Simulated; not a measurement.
Geometry relaxation, with input and output: Si₃O₂ (part 1 of 3)

The run: geometry relaxation of Si₃O₂ (slab, 5 atoms in the cell). Method and program: DFT PBE+D3(BJ), scalar-relativistic, plane waves, PAW, PAW set soft_1, spin-polarised.

The input holds or restrains some coordinates. Forces given for the steps count only the free coordinates. Figures and captions count atoms from 1; the log counts them from 0 in places.

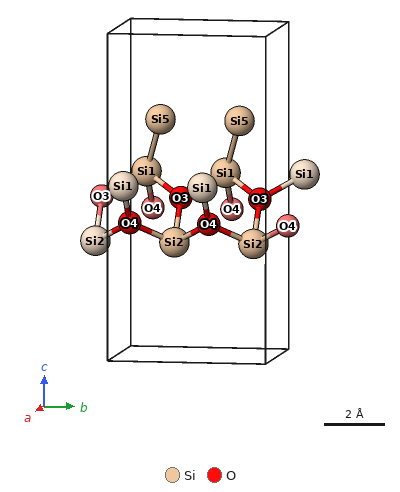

Figure 1. The input geometry (ball-and-stick view of the 1 × 2 repeat of the cell, with the vacuum cut short, seen slightly off an axis; neighbours outside the cell are drawn fainter; atoms are numbered from 1 in the order of the input). An atom can appear more than once, as a periodic image. Near neighbours in the periodic cell (some may lie outside the picture): Si has 3 O at 1.83 Å and 1 Si at 2.28 Å; Si has 3 O at 1.83 Å; O has 3 Si at 1.83 Å; Si has 1 Si at 2.28 Å.

Input file:
```yaml
crystal:
  lattice:
    - [4.4348229161, 0.0, 0.0]
    - [0.0, 2.6747401885, 0.0]
    - [0.0, 0.0, 17.607190851]
  atoms:
    - { symbol: Si, position: [0.1679831744, 0.25, 0.3468577641] }
    - { symbol: Si, position: [0.6679831744, 0.75, 0.2271799081] }
    - { symbol: O, position: [0.3920168256, 0.75, 0.3044830632] }
    - { symbol: O, position: [0.8920168256, 0.25, 0.269554609] }
    - { symbol: Si, position: [0.4179831744, 0.5, 0.4536657246], spin: 2.0 }
basis:
  ecutwfc: 420
kpoints:
  mp_grid: { grid: [6, 10, 1] }
hamiltonian:
  xc: pbe
  pseudopotentials: { kind: paw, paw: { folder: soft_1 } }
  dispersion: d3bj
scf:
  occupations: { method: gaussian, width: 0.05 }
output:
  forces: true
  eigenvalues: true
  populations: true
magnetization:
  spin_polarized: true
relax:
  adjacent_minimum: "off"
  f_tol: 0.025
  max_steps: 16
  constraints: [{ sites: [0, 1, 2, 3] }, { sites: [4], fix: xy }]
efield:
  axis: 3
  dipole_correction: true
  ramp_width: 0.04
```

Command:
```bash
dft run input.yaml --threads 1 --pin off --max-ram 3072MiB --backend cpu --events-out ev --progress --plain --runs-dir out
```

Log:
```
Engine: dft, x86_64-unknown-linux-gnu
Pseudopotentials: kind: paw
Pseudopotential: Si, paw, valence charge 4, recommended cutoff 420 eV (normal), [file]
Pseudopotential: O, paw, valence charge 6, recommended cutoff 420 eV (normal), [file]
Functional definition: PBE
  parameter kappa = 0.804
  parameter beta = 0.06672455060314922
  exchange = pbe_x(kappa = kappa, mu = beta*pi^2/3)
  correlation = pbe_c(beta = beta)
Crystal: 5 atoms, lattice volume = 208.856 Å³
Basis set: ecut = 420 eV, 4149 PW (Γ), exchange–correlation on 60×36×240 points (8 copies of the dense FFT grid, shifted against one another)
Bands: 18, of which v1, the nominal top of the filled ones, is band 12 counted from 1 (11 counted from 0)
Symmetry: 1 space group operations
k-points: 32 of 60 (time reversal used)
Non-local potential: Si, projectors of the file, l = 0: 2, l = 1: 2, l = 2: 1
Non-local potential: O, projectors of the file, l = 0: 2, l = 1: 2, l = 2: 1
PAW form: soft (Blöchl's): semilocal exchange-correlation on the pseudo side does not see the compensation charge
PAW one-centre angular grid: Si, 110 points (default); XC on 64 Gauss nodes
PAW one-centre angular grid: O, 110 points (default); XC on 64 Gauss nodes
Initial density: superposition of atomic densities (neutral atoms: chi_scale 0, normalization atom)
Starting moments: Σ|m| = 2 μB on 1 of 5 sites
Initial wavefunctions: pseudopotential atomic-orbital guess
Functional: x = pbe(κ = 0.804, μ = 0.2195149727645171), c = pbe(β = 0.06672455060314922)
SCF iter   1: F=—  HF=-3043.447455 eV  |F-HF|=—  |Δ(HF+E_count)|=         —  Δρ=3.62e-2 (↑3.53e-2 ↓3.62e-2)  dr2=9.25e0  dr2_m=2.46e-1  M=0.413 μB ∫|m|=0.666 μB  β_m=0.30  ethr=3.10e-3  p=-0.000 e·Å  D=-3.58e-7 V/Å  ΔV_dip=0.00 eV  dr2_dipole=4.69e-4  V_vac-E_F(+/−)=5.70/5.70 eV  ⟨swp⟩=10.4  Hψ=9390  notcnv=0
efield: sawtooth ramp at fractional position 0.8204 (placed from the atoms, in the widest stretch of the axis that holds none; the zero of the levels goes with the place), width 0.0400; the density the first Hamiltonian is built on has a dipole p = -0.000 e·Å; the dipole correction subtracts the counter field D = -3.58e-7 V/Å, which shifts the + side's vacuum level by +0.00 eV against the − side's; the planar-averaged density in the ramp window peaks in size at 1.1e-6 e/Å³
preconditioner: auto → Resta (q_TF=auto, 1.902 Å⁻¹)  ε∞=2.2  [insulator: Δε(μ)=0.148 eV  Ē_g=10.590 eV  σ=0.050 eV  W_gap=0.56  n_scr=24 (ndim 8)  ℏωp=11.5 eV  f_vac=0.542  D(μ)=2.61/eV (n_scr^D=14)  ε∞_Penn≈2.2  vacuum switching on, ρ_ref=8.1e-3 e/Å³]
spin=Collinear: Resta preconditioning applied to the charge; magnetization (m = ρ↑ − ρ↓) channel mixes plain (no charge-response kernel on spin).
SCF iter   2: F=—  HF=-3041.476184 eV  |F-HF|=—  |Δ(HF+E_count)|=    1.97e0  Δρ=1.55e-2 (↑1.36e-2 ↓1.55e-2)  dr2=1.21e0  dr2_m=1.49e-1  M=0.305 μB ∫|m|=0.537 μB  β_m=0.30  ethr=3.10e-3  p=0.004 e·Å  D=3.31e-3 V/Å  ΔV_dip=-0.06 eV  dr2_dipole=3.90e-2  V_vac-E_F(+/−)=5.01/5.07 eV  ⟨swp⟩=3.8  Hψ=3353  notcnv=0  defer=94  κ⁻¹=1.0e0(r=1)
preconditioner: auto → LDOS  [metal: Δε(μ)=0.019 eV  Ē_g=9.707 eV  σ=0.050 eV  W_gap=0.21  n_scr=24 (ndim 8)  ℏωp=11.5 eV  f_vac=0.545  D(μ)=1.78/eV (n_scr^D=6)]
spin=Collinear: LDOS preconditioning applied to the charge; magnetization (m = ρ↑ − ρ↓) channel mixes plain (no charge-response kernel on spin).
SCF iter   3: F=—  HF=-3041.418629 eV  |F-HF|=—  |Δ(HF+E_count)|=   5.76e-2  Δρ=1.09e-2 (↑9.53e-3 ↓1.09e-2)  dr2=3.54e-1  dr2_m=1.03e-1  M=0.118 μB ∫|m|=0.388 μB  β_m=0.30  ethr=3.10e-3  p=-0.004 e·Å  D=-3.04e-3 V/Å  ΔV_dip=0.05 eV  dr2_dipole=2.77e-2  V_vac-E_F(+/−)=4.79/4.74 eV  ⟨swp⟩=2.9  Hψ=2604  notcnv=0  defer=94  κ⁻¹=2.2e-2(r=2)
SCF iter   4: F=—  HF=-3041.476266 eV  |F-HF|=—  |Δ(HF+E_count)|=   5.76e-2  Δρ=5.86e-3 (↑5.51e-3 ↓5.86e-3)  dr2=1.81e-2  dr2_m=5.64e-2  M=0.082 μB ∫|m|=0.323 μB  β_m=0.30  ethr=1.47e-3  p=-0.023 e·Å  D=-2.01e-2 V/Å  ΔV_dip=0.35 eV  dr2_dipole=5.68e-4  V_vac-E_F(+/−)=4.83/4.48 eV  ⟨swp⟩=3.1  Hψ=1653  notcnv=0  defer=94  κ⁻¹=8.9e-4(r=3)
SCF iter   5: F=—  HF=-3041.535113 eV  |F-HF|=—  |Δ(HF+E_count)|=   5.88e-2  Δρ=4.22e-3 (↑4.05e-3 ↓4.22e-3)  dr2=4.56e-3  dr2_m=3.15e-2  M=0.067 μB ∫|m|=0.271 μB  β_m=0.30  ethr=7.54e-5  p=-0.029 e·Å  D=-2.50e-2 V/Å  ΔV_dip=0.44 eV  dr2_dipole=7.13e-5  V_vac-E_F(+/−)=4.80/4.36 eV  ⟨swp⟩=3.0  Hψ=2336  notcnv=0  defer=89  κ⁻¹=3.0e-4(r=4)
SCF iter   6: F=—  HF=-3041.568232 eV  |F-HF|=—  |Δ(HF+E_count)|=   3.31e-2  Δρ=3.07e-3 (↑3.00e-3 ↓3.07e-3)  dr2=7.05e-4  dr2_m=1.74e-2  M=0.066 μB ∫|m|=0.227 μB  β_m=0.30  ethr=1.90e-5  p=-0.031 e·Å  D=-2.71e-2 V/Å  ΔV_dip=0.48 eV  dr2_dipole=2.92e-7  V_vac-E_F(+/−)=4.77/4.30 eV  ⟨swp⟩=2.3  Hψ=1951  notcnv=0  defer=90  κ⁻¹=3.6e-5(r=5)
SCF iter   7: F=—  HF=-3041.586194 eV  |F-HF|=—  |Δ(HF+E_count)|=   1.80e-2  Δρ=2.35e-3 (↑2.27e-3 ↓2.35e-3)  dr2=2.60e-4  dr2_m=1.02e-2  M=0.055 μB ∫|m|=0.190 μB  β_m=0.36  ethr=2.94e-6  p=-0.030 e·Å  D=-2.64e-2 V/Å  ΔV_dip=0.46 eV  dr2_dipole=2.71e-5  V_vac-E_F(+/−)=4.75/4.28 eV  ⟨swp⟩=2.4  Hψ=2074  notcnv=0  defer=87
Mixer restart at iter 7: flushing history
spin-set hold released at iteration 7 (site moments contracting): the magnetisation degrees of freedom join the quasi-Newton model from the next iteration; the mixer history was flushed
SCF iter   8: F=—  HF=-3041.598693 eV  |F-HF|=—  |Δ(HF+E_count)|=   1.25e-2  Δρ=1.74e-3 (↑1.67e-3 ↓1.74e-3)  dr2=1.74e-4  dr2_m=5.56e-3  M=0.039 μB ∫|m|=0.151 μB  β_m=0.65  ethr=1.08e-6  p=-0.030 e·Å  D=-2.64e-2 V/Å  ΔV_dip=0.46 eV  dr2_dipole=1.93e-5  V_vac-E_F(+/−)=4.74/4.27 eV  ⟨swp⟩=3.0  Hψ=1968  notcnv=0  defer=87
density mixer auto → msr1: a metal under ldos (density of states about μ 0.61 of a free-electron gas's, 24 screened modes)
SCF iter   9: F=—  HF=-3041.614521 eV  |F-HF|=—  |Δ(HF+E_count)|=   1.58e-2  Δρ=3.04e-4 (↑3.04e-4 ↓2.63e-4)  dr2=4.76e-4  dr2_m=1.40e-4  M=-0.004 μB ∫|m|=0.041 μB  β_m=0.80  ethr=7.23e-7  p=-0.030 e·Å  D=-2.61e-2 V/Å  ΔV_dip=0.46 eV  dr2_dipole=1.96e-4  V_vac-E_F(+/−)=4.69/4.23 eV  ⟨swp⟩=4.1  Hψ=3040  notcnv=0  defer=85
SCF iter  10: F=—  HF=-3041.614886 eV  |F-HF|=—  |Δ(HF+E_count)|=   3.65e-4  Δρ=1.84e-4 (↑1.84e-4 ↓1.72e-4)  dr2=4.44e-5  dr2_m=5.85e-5  M=-0.002 μB ∫|m|=0.029 μB  β_m=0.90  ethr=7.23e-7  p=-0.029 e·Å  D=-2.51e-2 V/Å  ΔV_dip=0.44 eV  dr2_dipole=1.44e-5  V_vac-E_F(+/−)=4.68/4.24 eV  ⟨swp⟩=2.1  Hψ=1828  notcnv=0  defer=86
SCF iter  11: F=—  HF=-3041.615197 eV  |F-HF|=—  |Δ(HF+E_count)|=   3.11e-4  Δρ=6.33e-5 (↑5.91e-5 ↓6.33e-5)  dr2=7.37e-6  dr2_m=6.19e-6  M=-0.001 μB ∫|m|=0.010 μB  β_m=0.91  ethr=6.51e-8  p=-0.029 e·Å  D=-2.48e-2 V/Å  ΔV_dip=0.44 eV  dr2_dipole=5.01e-7  V_vac-E_F(+/−)=4.68/4.24 eV  ⟨swp⟩=16.6  Hψ=9145  notcnv=0
SCF iter  12: F=—  HF=-3041.615232 eV  |F-HF|=—  |Δ(HF+E_count)|=   3.51e-5  Δρ=2.95e-5 (↑2.25e-5 ↓2.95e-5)  dr2=4.79e-6  dr2_m=1.08e-6  M=-0.000 μB ∫|m|=0.004 μB  β_m=0.95  ethr=3.07e-8  p=-0.028 e·Å  D=-2.46e-2 V/Å  ΔV_dip=0.43 eV  dr2_dipole=1.60e-6  V_vac-E_F(+/−)=4.68/4.24 eV  ⟨swp⟩=9.0  Hψ=6263  notcnv=0
SCF iter  13: F=—  HF=-3041.615238 eV  |F-HF|=—  |Δ(HF+E_count)|=   6.20e-6  Δρ=1.27e-5 (↑1.17e-5 ↓1.27e-5)  dr2=1.48e-6  dr2_m=1.50e-7  M=-0.000 μB ∫|m|=0.002 μB  β_m=0.85  ethr=1.99e-8  p=-0.028 e·Å  D=-2.47e-2 V/Å  ΔV_dip=0.43 eV  dr2_dipole=4.36e-7  V_vac-E_F(+/−)=4.68/4.24 eV  ⟨swp⟩=7.2  Hψ=5310  notcnv=0
SCF iter  14: F=—  HF=-3041.615239 eV  |F-HF|=—  |Δ(HF+E_count)|=   8.56e-7  Δρ=4.71e-6 (↑2.59e-6 ↓4.71e-6)  dr2=1.82e-7  dr2_m=1.95e-8  M=-0.000 μB ∫|m|=0.001 μB  β_m=0.84  ethr=6.15e-9  p=-0.029 e·Å  D=-2.47e-2 V/Å  ΔV_dip=0.44 eV  dr2_dipole=5.94e-8  V_vac-E_F(+/−)=4.68/4.24 eV  ⟨swp⟩=6.9  Hψ=4939  notcnv=0
SCF iter  15: F=-3041.615239 eV  HF=-3041.615239 eV  |F-HF|=5.42e-9  |Δ(HF+E_count)|=   9.89e-8  Δρ=1.60e-6 (↑1.35e-6 ↓1.60e-6)  dr2=1.53e-8  dr2_m=3.04e-9  M=-0.000 μB ∫|m|=0.000 μB  ethr=7.57e-10  p=-0.029 e·Å  D=-2.47e-2 V/Å  ΔV_dip=0.44 eV  dr2_dipole=4.57e-9  V_vac-E_F(+/−)=4.68/4.24 eV  ⟨swp⟩=4.6  Hψ=3424  notcnv=0
WARN: the starting moments were not kept: the SCF closed with an absolute magnetisation of 1.9e-4 μB, where they sum to 2 μB in size (1 site). That is at most 0.1 of that sum. Measured as dr2_m measures the in/out step, that magnetisation stands 3.8e-9 eV from none, at or under the dr2_threshold of 1.6e-5 eV: it is no larger than a step whose dr2_m would equal this threshold. The system may hold no moment; this SCF shows only that its start led to no more than that. To try another start: raise the starting moments (crystal.atoms[].spin, magnetization.per_species, magnetization.initial_magnetization, or on a non-collinear deck that types none of these the spinor_matrix: blocks that start its atoms; where the total moment is fixed, keep their sum and leave initial_magnetization as it is; typed ones take the place of any that the run laid by itself, positive ones on a crystal's lanthanoids without a Hubbard term where scf.initial_density.shell_occupations: [] is typed) or, if the notice of its spin-set hold's release reads "site moments contracting" or "site moments show no strong build", lengthen the hold (scf.mixing.spin_hold: { on: { confirm: 4 } }). Each may lead to a state that holds a moment. A second SCF, from the converged charge density, with the starting moments and any scf.initial_density.shell_occupations laid on it anew, would have followed, and was not run: the deck does not ask for one (magnetization.retry_lost_moments is false, the default). To let it run, set magnetization.retry_lost_moments: true and run the deck again, where that key's refused combinations let it; where memory then withholds it, that run's warning says so.
SCF 1 converged in 15 iterations: F = -3041.615239 eV  dr2 = 1.53e-8
  greatest PAW one-centre occupation: 0.865 electrons in one spin orbital (limit 2), on the O atom at site 2 (counted from 0), in its partial waves of l = 0
relax step   1: F+E_penalty+E_count = -3041.61523933 eV  Δ(F+E_penalty+E_count) = +0.000e0 eV  max|allowed force component| = 1.108e0 eV/Å  Δτ_max = 0.0000 Å  (15 SCF iters, dr2 threshold 1.56e-5 eV, accepted)
Initial density: handed on by an earlier stage of this run
Starting moments: Σ|m| = 2 μB on 1 of 5 sites; this step starts from the density that it was given
Initial wavefunctions: those handed on with the density
iter 1 solved again at ethr=6.87e-5 eV; its pass at ethr=3.10e-3 eV (dr2=1.65e-2 eV) is discarded
```

Cost: the PBE+D3(BJ) relaxation behind this (5 atoms in its input) took 5.1 min of wall time on one thread of AMD EPYC 7571, with a peak memory of 0.56 GiB. The host was shared, and the program was a development build.
